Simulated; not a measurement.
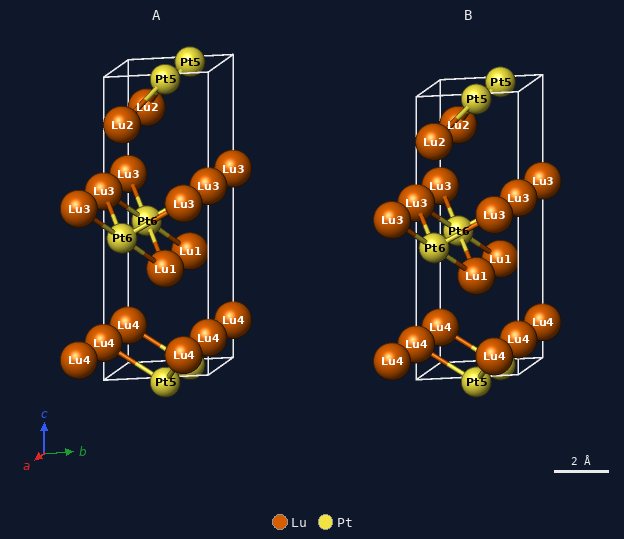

Two geometries of a crystal of Lu₂Pt (a generated structure, set up in P6_3mc), drawn at one scale. One is the start of a relaxation, the other its converged end. Style: ball-and-stick. Shown: the cell of the calculation, repeated 2 × 1 × 1 with one cell outlined, slightly off an axis.

Level of theory: DFT, PAW plane waves, r2SCAN. Settings: plane-wave cutoff 500 eV; k-point mesh 10 × 10 × 4; occupations gaussian; smearing width 0.2375 eV; no spin polarisation; cell and atoms relaxed; at most 60 steps.

**Which of the two is the end point?**

Structure A is the relaxed one. The start is a swapped structure. The largest moves relative to the cell, 0.017 Å, are those of Lu3 and Lu4. Lu4 goes along −c. Largest moves by element: Lu 0.017 Å, Pt 0.010 Å. The drawn cell changes as follows: a = b 3.968 → 4.068 Å (+2.5 %), c 10.651 → 11.404 Å (+7.1 %); the volume changes by +12.5 %. Among the contacts that change: Lu1–Lu4 3.513 → 3.713 Å, Lu1–Lu3 3.513 → 3.675 Å, Lu1–Pt6 2.650 → 2.748 Å, Lu3–Pt6 2.650 → 2.733 Å. The space group stays P6_3mc (No. 186). The energy falls by 81.0 meV per atom in 10 accepted moves (13 points after the start). Largest force component: 0.99 eV/Å at the start, 0.0032 eV/Å at the end. Pressure: 10.48 GPa at the start and 0.01 GPa at the end. The line search rejected the trial step at point 11 of the run. The SCF was repeated twice at an unchanged geometry on a basis and grid sized afresh for the cell, which shifted the energy by 0.9 meV per atom at most. Cost: 23 min on 2 threads of Arm Neoverse V1, on a shared host, peak memory 1.1 GiB.
